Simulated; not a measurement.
# Sb3S2: a trial structure relaxed, part 2 of 2

Where does Sb3S2 go from the start given, anti-tetradymite type (R-3m, No. 166)?

DFT PBE, scalar-relativistic, plane waves, PAW. Earlier steps stand in the parts before.

**4. The relaxation**

input.yaml reads:

```yaml
crystal:
  lattice:
    - [2.0173800722, 1.1647349277, 9.2980305202]
    - [-2.0173800722, 1.1647349277, 9.2980305202]
    - [0.0, -2.3294698555, 9.2980305202]
  atoms:
    - { symbol: Sb, position: [0.0, 0.0, 0.0] }
    - { symbol: Sb, position: [0.1973024422, 0.1973024422, 0.1973024422] }
    - { symbol: Sb, position: [0.8026975578, 0.8026975578, 0.8026975578] }
    - { symbol: S, position: [0.3879583085, 0.3879583085, 0.3879583085] }
    - { symbol: S, position: [0.6120416915, 0.6120416915, 0.6120416915] }
basis:
  ecutwfc: 420
kpoints:
  mp_grid: { grid: [12, 12, 12] }
hamiltonian:
  xc: pbe
scf:
  occupations: { method: gaussian, width: 0.1 }
output:
  forces: true
  stress: true
  eigenvalues: true
relax:
  adjacent_minimum: "off"
  f_tol: 0.01
  max_steps: 80
  cell: { stress_tol: 0.05 }
```

Run with:

```
$ dft run input.yaml --threads 1 --pin off --max-ram 2560MiB --backend cpu --events-out ev --progress --plain --runs-dir out
```

The program printed:

```text
Warning: RAYON_NUM_THREADS=1 ignored (pool sized by the plan → 1); use --threads N
basis.fft_grid_basis auto: the FFT boxes are laid along the combinations [[1, 0, -1], [0, 1, -1], [0, 0, 1]] of the cell's own vectors, 4.035, 4.035 and 9.585 Å long. The dense box has 27×27×72 points. Along the cell's own vectors, as sized, it would have 72×72×72, 7.11 times as many. Of the 12 symmetry operations that the crystal satisfies within crystal.symmetry.tolerance (time reversal apart; of a slab, those that keep its plane) the dense box along the cell's own vectors carries 12, and the one as laid loses 8 of those. basis.fft_grid_basis: typed keeps the cell's own vectors: state it where this run's energies or levels are differenced outside the engine with another run's, or held beside a run that keeps those vectors.
Engine: dft, aarch64-unknown-linux-gnu
Pseudopotentials: kind: paw
Pseudopotential: Sb, paw, valence charge 15, recommended cutoff 420 eV (normal), Sb.paw
Pseudopotential: S, paw, valence charge 6, recommended cutoff 420 eV (normal), S.paw
Functional definition: PBE
  parameter kappa = 0.804
  parameter beta = 0.06672455060314922
  exchange = pbe_x(kappa = kappa, mu = beta*pi^2/3)
  correlation = pbe_c(beta = beta)
Crystal: 5 atoms, lattice volume = 131.086 Å³
Basis set: ecut = 420 eV, 2569 PW (Γ), FFT grids on a1−a3, a2−a3, a3, exchange–correlation on 54×54×144 points (8 copies of the dense FFT grid, shifted against one another)
Bands: 35, of which v1, the nominal top of the filled ones, is band 29 counted from 1 (28 counted from 0)
Symmetry: 12 space group operations
Space group: R-3m (ITA 166), of the structure as read, at distance tolerance 5.1e-5 Å
k-points: 189 of 1728
Non-local potential: Sb, projectors of the file, l = 0: 2, l = 1: 2, l = 2: 2, l = 3: 2
Non-local potential: S, projectors of the file, l = 0: 2, l = 1: 2, l = 2: 2
PAW form: soft (Blöchl's): semilocal exchange-correlation on the pseudo side does not see the compensation charge
PAW one-centre angular grid: Sb, 590 points (default); XC on 64 Gauss nodes
PAW one-centre angular grid: S, 110 points (default); XC on 64 Gauss nodes
Initial density: superposition of atomic densities (neutral atoms: chi_scale 0, normalization atom), corrected by the library's trained network
Initial wavefunctions: pseudopotential atomic-orbital guess
Functional: x = pbe(κ = 0.804, μ = 0.2195149727645171), c = pbe(β = 0.06672455060314922)
SCF iter   1: F=—  HF=-21257.902155 eV  |F-HF|=—  |Δ(HF+E_count)|=         —  Δρ=2.28e-3  dr2=1.58e-2  ethr=1.77e-3  ⟨swp⟩=8.1  Hψ=29796  notcnv=0
preconditioner: auto → Kerker (q_TF=auto, 2.375 Å⁻¹)  [metal: Δε(μ)=0.013 eV  Ē_g=8.300 eV  σ=0.100 eV  W_gap=0.07  n_scr=30 (ndim 8)  ℏωp=16.9 eV  f_vac=0.004  D(μ)=2.98/eV (n_scr^D=24)]
SCF iter   2: F=—  HF=-21257.898524 eV  |F-HF|=—  |Δ(HF+E_count)|=   3.63e-3  Δρ=1.37e-3  dr2=7.12e-3  ethr=2.77e-5  ⟨swp⟩=2.4  Hψ=12735  notcnv=0
SCF iter   3: F=—  HF=-21257.897449 eV  |F-HF|=—  |Δ(HF+E_count)|=   1.08e-3  Δρ=5.12e-4  dr2=1.25e-3  ethr=1.25e-5  ⟨swp⟩=2.2  Hψ=8978  notcnv=0
SCF iter   4: F=—  HF=-21257.897241 eV  |F-HF|=—  |Δ(HF+E_count)|=   2.07e-4  Δρ=2.33e-4  dr2=2.93e-4  ethr=2.20e-6  ⟨swp⟩=2.1  Hψ=11701  notcnv=0
SCF iter   5: F=—  HF=-21257.897233 eV  |F-HF|=—  |Δ(HF+E_count)|=   8.41e-6  Δρ=8.77e-5  dr2=3.37e-5  ethr=5.14e-7  ⟨swp⟩=2.2  Hψ=11712  notcnv=0
SCF iter   6: F=—  HF=-21257.897226 eV  |F-HF|=—  |Δ(HF+E_count)|=   6.43e-6  Δρ=2.81e-5  dr2=1.27e-6  ethr=5.92e-8  ⟨swp⟩=2.1  Hψ=7924  notcnv=0
SCF iter   7: F=—  HF=-21257.897227 eV  |F-HF|=—  |Δ(HF+E_count)|=   6.50e-7  Δρ=9.48e-6  dr2=1.49e-7  ethr=2.23e-9  ⟨swp⟩=2.0  Hψ=10753  notcnv=0
SCF iter   8: F=-21257.897227 eV  HF=-21257.897227 eV  |F-HF|=4.00e-9  |Δ(HF+E_count)|=   1.07e-7  Δρ=3.05e-6  dr2=1.35e-8  ethr=1.75e-10  ⟨swp⟩=9.4  Hψ=28030  notcnv=0
SCF 1 converged in 8 iterations: F = -21257.897227 eV  dr2 = 1.35e-8
relax step   1: F+E_penalty+E_count = -21257.89722718 eV  Δ(F+E_penalty+E_count) = +0.000e0 eV  max|allowed force component| = 1.336e-1 eV/Å  Δτ_max = 0.0000 Å  P = +0.091 GPa  Ω = 131.086 Å³  (8 SCF iters, dr2 threshold 1.00e-7 eV, accepted)
Crystal: 5 atoms, lattice volume = 131.763 Å³
Basis set: ecut = 420 eV, 2581 PW (Γ), FFT grids on a1−a3, a2−a3, a3, exchange–correlation on 54×54×144 points (8 copies of the dense FFT grid, shifted against one another)
Initial density: handed on by an earlier stage of this run
Initial wavefunctions: those handed on with the density
iter 1 solved again at ethr=1.95e-6 eV; its pass at ethr=3.10e-3 eV (dr2=1.11e-3 eV) is discarded
SCF iter   1: F=—  HF=-21257.899266 eV  |F-HF|=—  |Δ(HF+E_count)|=         —  Δρ=7.56e-4  dr2=1.01e-3  ethr=1.95e-6  ⟨swp⟩=2.8  Hψ=33635  notcnv=0
preconditioner: auto → Kerker (q_TF=auto, 2.373 Å⁻¹)  [metal: Δε(μ)=0.003 eV  Ē_g=8.306 eV  σ=0.100 eV  W_gap=0.02  n_scr=30 (ndim 8)  ℏωp=16.8 eV  f_vac=0.003  D(μ)=2.91/eV (n_scr^D=16)]
SCF iter   2: F=—  HF=-21257.899217 eV  |F-HF|=—  |Δ(HF+E_count)|=   4.96e-5  Δρ=4.45e-4  dr2=5.05e-4  ethr=1.77e-6  ⟨swp⟩=1.0  Hψ=6615  notcnv=0
SCF iter   3: F=—  HF=-21257.899183 eV  |F-HF|=—  |Δ(HF+E_count)|=   3.34e-5  Δρ=1.11e-4  dr2=1.13e-4  ethr=8.85e-7  ⟨swp⟩=1.0  Hψ=6615  notcnv=0
SCF iter   4: F=—  HF=-21257.899165 eV  |F-HF|=—  |Δ(HF+E_count)|=   1.87e-5  Δρ=5.53e-5  dr2=1.54e-5  ethr=1.98e-7  ⟨swp⟩=1.0  Hψ=6617  notcnv=0
SCF iter   5: F=-21257.899165 eV  HF=-21257.899165 eV  |F-HF|=9.05e-8  |Δ(HF+E_count)|=   1.97e-7  Δρ=1.37e-5  dr2=3.83e-7  ethr=8.77e-10  ⟨swp⟩=5.5  Hψ=31694  notcnv=0
SCF 2 converged in 5 iterations: F = -21257.899165 eV  dr2 = 3.83e-7
relax step   2: F+E_penalty+E_count = -21257.89916476 eV  Δ(F+E_penalty+E_count) = -1.938e-3 eV  max|allowed force component| = 8.882e-2 eV/Å  Δτ_max = 0.0249 Å  P = +0.190 GPa  Ω = 131.763 Å³  energy of the carried Pulay correction = -1.083e-4 eV  (5 SCF iters, dr2 threshold 5.00e-7 eV, accepted)
Crystal: 5 atoms, lattice volume = 132.254 Å³
Basis set: ecut = 420 eV, 2587 PW (Γ), FFT grids on a1−a3, a2−a3, a3, exchange–correlation on 54×54×144 points (8 copies of the dense FFT grid, shifted against one another)
iter 1 solved again at ethr=3.89e-7 eV; its pass at ethr=3.10e-3 eV (dr2=2.22e-4 eV) is discarded
SCF iter   1: F=—  HF=-21257.900372 eV  |F-HF|=—  |Δ(HF+E_count)|=         —  Δρ=4.03e-4  dr2=1.90e-4  ethr=3.89e-7  ⟨swp⟩=3.0  Hψ=35078  notcnv=0
preconditioner: auto → Kerker (q_TF=auto, 2.371 Å⁻¹)  [metal: Δε(μ)=0.002 eV  Ē_g=8.289 eV  σ=0.100 eV  W_gap=0.01  n_scr=30 (ndim 8)  ℏωp=16.8 eV  f_vac=0.003  D(μ)=2.98/eV (n_scr^D=22)]
SCF iter   2: F=—  HF=-21257.900337 eV  |F-HF|=—  |Δ(HF+E_count)|=   3.44e-5  Δρ=2.36e-4  dr2=7.86e-5  ethr=3.34e-7  ⟨swp⟩=1.0  Hψ=6615  notcnv=0
SCF iter   3: F=—  HF=-21257.900328 eV  |F-HF|=—  |Δ(HF+E_count)|=   9.13e-6  Δρ=4.63e-5  dr2=7.36e-6  ethr=1.38e-7  ⟨swp⟩=2.5  Hψ=8853  notcnv=0
SCF iter   4: F=—  HF=-21257.900329 eV  |F-HF|=—  |Δ(HF+E_count)|=   3.01e-7  Δρ=1.73e-5  dr2=1.52e-6  ethr=1.29e-8  ⟨swp⟩=2.1  Hψ=8932  notcnv=0
SCF iter   5: F=-21257.900329 eV  HF=-21257.900329 eV  |F-HF|=8.09e-8  |Δ(HF+E_count)|=   1.03e-7  Δρ=5.22e-6  dr2=1.47e-7  ethr=8.65e-10  ⟨swp⟩=6.2  Hψ=26047  notcnv=0
SCF 3 converged in 5 iterations: F = -21257.900329 eV  dr2 = 1.47e-7
relax step   3: F+E_penalty+E_count = -21257.90032867 eV  Δ(F+E_penalty+E_count) = -1.164e-3 eV  max|allowed force component| = 1.265e-2 eV/Å  Δτ_max = 0.0136 Å  P = +0.000 GPa  Ω = 132.254 Å³  energy of the carried Pulay correction = -1.866e-4 eV  (5 SCF iters, dr2 threshold 4.93e-7 eV, accepted)
Crystal: 5 atoms, lattice volume = 132.215 Å³
iter 1 solved again at ethr=2.63e-8 eV; its pass at ethr=3.10e-3 eV (dr2=1.50e-5 eV) is discarded
SCF iter   1: F=—  HF=-21257.900394 eV  |F-HF|=—  |Δ(HF+E_count)|=         —  Δρ=8.91e-5  dr2=1.72e-5  ethr=2.63e-8  ⟨swp⟩=3.0  Hψ=33830  notcnv=0
preconditioner: auto → Kerker (q_TF=auto, 2.371 Å⁻¹)  [metal: Δε(μ)=0.004 eV  Ē_g=8.288 eV  σ=0.100 eV  W_gap=0.02  n_scr=30 (ndim 8)  ℏωp=16.8 eV  f_vac=0.003  D(μ)=2.98/eV (n_scr^D=24)]
SCF iter   2: F=—  HF=-21257.900386 eV  |F-HF|=—  |Δ(HF+E_count)|=   7.89e-6  Δρ=5.19e-5  dr2=7.14e-6  ethr=2.63e-8  ⟨swp⟩=1.0  Hψ=6615  notcnv=0
SCF iter   3: F=—  HF=-21257.900378 eV  |F-HF|=—  |Δ(HF+E_count)|=   7.80e-6  Δρ=9.72e-6  dr2=3.21e-7  ethr=1.25e-8  ⟨swp⟩=2.1  Hψ=7818  notcnv=0
SCF iter   4: F=—  HF=-21257.900378 eV  |F-HF|=—  |Δ(HF+E_count)|=   4.26e-9  Δρ=3.63e-6  dr2=4.33e-8  ethr=5.63e-10  ⟨swp⟩=2.1  Hψ=8480  notcnv=0
SCF iter   5: F=-21257.900378 eV  HF=-21257.900378 eV  |F-HF|=4.87e-10  |Δ(HF+E_count)|=   2.07e-9  Δρ=1.33e-6  dr2=5.92e-9  ethr=1.75e-11  ⟨swp⟩=5.3  Hψ=23080  notcnv=0
SCF 4 converged in 5 iterations: F = -21257.900378 eV  dr2 = 5.92e-9
relax step   4: F+E_penalty+E_count = -21257.90037848 eV  Δ(F+E_penalty+E_count) = -4.981e-5 eV  max|allowed force component| = 1.654e-3 eV/Å  Δτ_max = 0.0029 Å  P = -0.009 GPa  Ω = 132.215 Å³  energy of the carried Pulay correction = -1.805e-4 eV  (5 SCF iters, dr2 threshold 1.00e-8 eV, accepted)
Basis set: ecut = 420 eV, 2587 PW (Γ), FFT grids on a1−a3, a2−a3, a3, exchange–correlation on 60×60×144 points (8 copies of the dense FFT grid, shifted against one another)
Initial wavefunctions: pseudopotential atomic-orbital guess (no wavefunctions were taken with the density)
iter 1 solved again at ethr=2.66e-7 eV; its pass at ethr=3.10e-3 eV (dr2=1.51e-4 eV) is discarded
SCF iter   1: F=—  HF=-21257.900561 eV  |F-HF|=—  |Δ(HF+E_count)|=         —  Δρ=7.98e-6  dr2=1.92e-8  ethr=2.66e-7  ⟨swp⟩=3.0  Hψ=46747  notcnv=0
eigensolver tolerance schedule: the retry pair's looser diagonalisation over-reported the residual by 7901.43 of it (diagonalisation noise at 2.10 of the residual, at the tolerance the schedule requests for it); recorded, not acted on — ethr = c·dr2/N_el stays at c = 1.0e-1
preconditioner: auto → Kerker (q_TF=auto, 2.371 Å⁻¹)  [metal: Δε(μ)=0.003 eV  Ē_g=8.288 eV  σ=0.100 eV  W_gap=0.02  n_scr=30 (ndim 8)  ℏωp=16.8 eV  f_vac=0.003  D(μ)=2.98/eV (n_scr^D=24)]
SCF iter   2: F=—  HF=-21257.900562 eV  |F-HF|=—  |Δ(HF+E_count)|=   7.83e-7  Δρ=3.75e-6  dr2=5.87e-9  ethr=3.36e-11  ⟨swp⟩=3.2  Hψ=13984  notcnv=0
SCF iter   3: F=—  HF=-21257.900562 eV  |F-HF|=—  |Δ(HF+E_count)|=   1.42e-8  Δρ=1.09e-6  dr2=1.95e-9  ethr=1.03e-11  ⟨swp⟩=2.0  Hψ=8756  notcnv=0
SCF iter   4: F=—  HF=-21257.900562 eV  |F-HF|=—  |Δ(HF+E_count)|=   1.01e-9  Δρ=3.50e-7  dr2=6.27e-10  ethr=3.42e-12  ⟨swp⟩=2.4  Hψ=9902  notcnv=0
SCF iter   5: F=-21257.900562 eV  HF=-21257.900562 eV  |F-HF|=2.55e-11  |Δ(HF+E_count)|=  6.55e-11  Δρ=1.07e-7  dr2=4.59e-11  ethr=1.00e-12  ⟨swp⟩=4.8  Hψ=27271  notcnv=0
SCF 5 converged in 5 iterations: F = -21257.900562 eV  dr2 = 4.59e-11
relax step   5: F+E_penalty+E_count = -21257.90056211 eV  Δ(F+E_penalty+E_count) = -1.836e-4 eV  max|allowed force component| = 1.678e-3 eV/Å  Δτ_max = 0.0000 Å  P = -0.010 GPa  Ω = 132.215 Å³  stress off target by 1.54e-2 GPa  SCF on the basis re-selected at this cell (its energy is not comparable with the rows above)  (5 SCF iters)
basis re-selected at this cell: Δ(F+E_penalty+E_count) = -1.836e-4 eV, ΔP = -0.001 GPa vs the last step (what re-selecting the basis moved, of the pressure what is left beyond the Pulay correction that the steps carried, after the strain that the cell walked since its last selection, with what the two solves' SCF thresholds leave and, on support functions, any second-order correction that the steps lacked; it is no measure of the basis error at this ecutwfc). The dense FFT grid was sized anew with the basis: this SCF ran on 30×30×72 points, the steps before it on 27×27×72, so part of this shift can come from that change (see relax.cell in the input reference). This SCF's stress stands 1.54e-2 GPa from its target on what of the cell is left free (relax.cell.stress_tol is 5.00e-2 GPa) and its largest allowed force component is 1.68e-3 eV/Å (relax.f_tol is 1.00e-2 eV/Å): within both
SCF converged after 5 iterations
Free energy (F): -21257.900562 eV
Harris-Foulkes:  -21257.900562 eV  (|F-HF|=2.55e-11)
Internal energy: -21257.885676 eV  (E = F + TS)
E sigma→0 (E₀):  -21257.893119 eV
Entropy (-TS):   -0.014886 eV (-2.977 meV/atom)
Fermi energy:    8.169522 eV
--- Per-component energies (eV) ---
  E_band       = -545.006662
  E_kinetic    = 829.165047
  E_local      = -5347.105901  (includes V_loc(G=0)·N_el)
  E_nonlocal   = 1142.379237
  E_hartree    = 2390.021787
  E_xc         = -607.876005
  E_vxc        = -461.189672  (∫ρ·V_xc dr)
  E_paw        = -14923.872750  (= ΣΔE_a)
  E_vpaw       = -1488.299073  (= ΣTr[D̂ρ^β])
  E_aug_tail   = -0.000001  (compensation charges beyond the density's cutoff)
  E_ewald      = -4740.597089
  E_smearing   = -0.014886  (= −TS)
  E_closure    = -0.000000  (closes the sum)
  Σ components = -21257.900562   (vs F -21257.900562, Δ=0.00e0)
--- Forces (eV/Å), atoms counted from 1 ---
  atom   1  Sb    -0.00000000    -0.00000000    -0.00000000
  atom   2  Sb     0.00000000     0.00000000    -0.00060616
  atom   3  Sb     0.00000000    -0.00000000     0.00060616
  atom   4  S      0.00000000     0.00000000    -0.00167846
  atom   5  S      0.00000000    -0.00000000     0.00167846
  max |Σ_I F_I| component: 4.63e-18 eV/Å
--- Stress (GPa, compression-positive) ---
       -0.015421       0.000000      -0.000000
        0.000000      -0.015421      -0.000000
       -0.000000      -0.000000       0.000651
  P = ⅓ Tr σ = -0.0101 GPa (-0.101 kbar)
--- Band table (eV; the first three rows and the last of 189) ---
  k-point 0: bands = ["-21.2321", "-21.2228", "-21.2228", "-21.2173", "-21.2173", "-20.6177", "-20.6177", "-20.5484", "-20.5235", "-20.5235", "-20.4435", "-20.4204", "-20.4204", "-20.3571", "-20.3571", "-5.6643", "-4.2611", "-3.3559", "0.7909", "1.5454", "5.9440", "5.9440", "6.2986", "6.3735", "6.3735", "6.8324", "8.2497", "8.2497", "8.8469", "9.5025", "9.8640", "9.8640", "10.8231", "11.3890", "11.3890"]
  k-point 1: bands = ["-21.2318", "-21.2228", "-21.2224", "-21.2177", "-21.2170", "-20.6172", "-20.6140", "-20.5470", "-20.5234", "-20.5213", "-20.4441", "-20.4217", "-20.4208", "-20.3615", "-20.3572", "-5.6043", "-4.2318", "-3.2766", "0.7150", "1.5562", "5.3100", "5.7468", "6.0132", "6.4525", "6.6394", "6.9486", "7.8194", "8.0368", "8.7036", "9.4097", "10.1469", "10.6664", "11.0248", "11.2754", "11.3908"]
  k-point 2: bands = ["-21.2309", "-21.2231", "-21.2218", "-21.2186", "-21.2161", "-20.6159", "-20.6033", "-20.5436", "-20.5221", "-20.5152", "-20.4464", "-20.4257", "-20.4218", "-20.3742", "-20.3576", "-5.4283", "-4.1506", "-3.0426", "0.4756", "1.5552", "4.6423", "5.3984", "5.4533", "5.7627", "6.4597", "7.3953", "7.6835", "7.7817", "8.0210", "10.0791", "10.4377", "10.6542", "11.2820", "11.4248", "12.0307"]
  k-point 188: bands = ["-21.2321", "-21.2228", "-21.2228", "-21.2173", "-21.2173", "-20.6177", "-20.6177", "-20.5484", "-20.5235", "-20.5235", "-20.4435", "-20.4204", "-20.4204", "-20.3571", "-20.3571", "-5.6293", "-4.4597", "-3.0709", "0.1345", "2.3076", "5.5726", "5.9443", "5.9443", "6.3811", "6.3811", "7.5778", "8.1655", "8.1655", "8.2364", "10.1486", "10.2778", "10.2778", "10.6734", "10.9374", "10.9374"]
--- Relaxed structure (4 steps of the walk, 4 accepted, 1 SCFs on fresh bases) ---
  F+E_penalty+E_count = -21257.90056211 eV   max|allowed force component| = 1.678e-3 eV/Å   (the final SCF, on the basis selected at the relaxed cell)
  cell:  # Å, volume = 132.2149 Å³
    - [2.021115703327661, 1.1668916953628576, 9.343456627113804]
    - [-2.021115703327661, 1.1668916953628576, 9.343456627113804]
    - [-6.159627216584542e-34, -2.3337833907759578, 9.34345662710753]
  atoms:
    - { symbol: Sb, position: [2.4875855479558468e-20, 2.487585547955847e-20, 2.4875855479092207e-20] }
    - { symbol: Sb, position: [0.19662252262892133, 0.19662252262892133, 0.1966225226289213] }
    - { symbol: Sb, position: [0.8033774773710787, 0.8033774773710787, 0.8033774773710787] }
    - { symbol: S, position: [0.387535399502181, 0.387535399502181, 0.38753539950218097] }
    - { symbol: S, position: [0.612464600497819, 0.612464600497819, 0.6124646004978191] }
```

Wall time 3.3 min (1 thread of Arm Neoverse V2, shared host); peak memory 0.84 GiB.

Relaxation path:

| step | energy from step 1 (eV/cell) | largest force component (eV/Å) | pressure (GPa) | volume (Å³) |
| --- | --- | --- | --- | --- |
| 1 | 0.0000 | 0.1336 | 0.09 | 131.09 |
| 2 | -0.0019 | 0.0888 | 0.19 | 131.76 |
| 3 | -0.0031 | 0.0126 | 0.00 | 132.25 |
| 4 | -0.0032 | 0.0017 | -0.01 | 132.21 |
| 5 | -0.0033 | 0.0017 | -0.01 | 132.21 |

Step 1 is the start. Step 5 repeats the geometry before it on a plane-wave basis chosen anew for that cell, so its energy need not be comparable with the rows above.

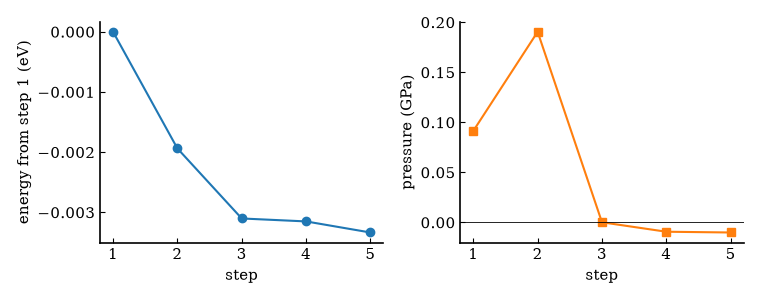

Energy and pressure along the relaxation.

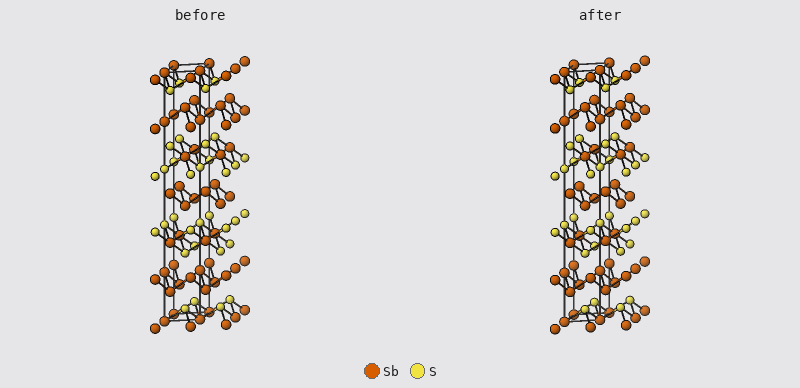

The structure before (left) and after (right) the relaxation, drawn at the same scale.

Lengths and angles in the start's conventional setting:

|  | before | after | change |
| --- | --- | --- | --- |
| a (Å) | 4.035 | 4.042 | +0.2 % |
| b (Å) | 4.035 | 4.042 | +0.2 % |
| c (Å) | 27.894 | 28.030 | +0.5 % |
| volume (Å³/atom) | 26.22 | 26.44 | +0.9 % |
| shortest distance (Å) | 2.784 | 2.785 | 0.0 % |
| space group (0.01 Å) | R-3m | R-3m | same |

Forces and stress were held to the start's 12 operations: a distortion of lower symmetry was not tested.

**5. Results**

What follows sums up all 2 parts. Changes of volume or cell count from the first structure of part 1.

Formation energies count from the elements, computed with the same settings in runs not shown here.

```
                          quantity                                                                        value
               cell (conventional)  a = 4.042 Å, b = 4.042 Å, c = 28.030 Å, α = 90.00°, β = 90.00°, γ = 120.00°
                       space group                                                               R-3m (No. 166)
                            volume                                                                26.44 Å³/atom
                   gap on the mesh                                                                 none (metal)
formation energy from the elements                                                               -0.062 eV/atom
```

**Reading.** The space group stayed R-3m, and from the first guess the volume went from 25.49 to 26.44 Å³/atom. With -0.06 eV/atom it lies under the elements, which doesn't yet make it stable against other compounds of them. Spin-orbit coupling is left out for Sb. The final runs have no spin polarisation, so no magnetic state was tried and one may lie lower.
